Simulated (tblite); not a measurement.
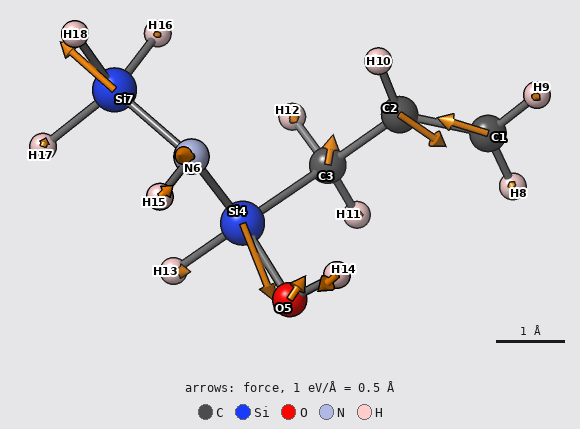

Starting geometry of C₃H₁₁NOSi₂ with the computed forces as orange arrows. A ball-and-stick model, seen at a tilt.

Theory: tblite 0.8.0, GFN2-xTB geometry optimisation, gas phase. 

What follows when this structure is relaxed?

It isn't relaxed: the largest force vector, on Si4, is 2.51 eV/Å. The final displacements have little in common with the starting forces (cosine between the two patterns 0.17). The atom that moves furthest after the best rigid fit is H13 (0.63 Å). By element the largest moves are H 0.63 Å, C 0.41 Å, O 0.34 Å, Si 0.26 Å, N 0.25 Å. Some distances before and after: Si4–Si7 2.784 → 3.136 Å, N6–Si7 1.688 → 1.732 Å, Si4–O5 1.667 → 1.627 Å, Si4–H13 1.490 → 1.459 Å. Among the angles between lasting bonds that change: Si4–N6–Si7 111.2° → 129.6°, O5–Si4–N6 101.2° → 109.1°, C3–Si4–N6 115.0° → 107.7°. Among other motions, groups turn about C2–C3 by about 20°. Over 132 geometry steps the energy falls by 0.580 eV. The run took 1.6 s on 1 thread of Arm Neoverse N1, with other jobs on the host.
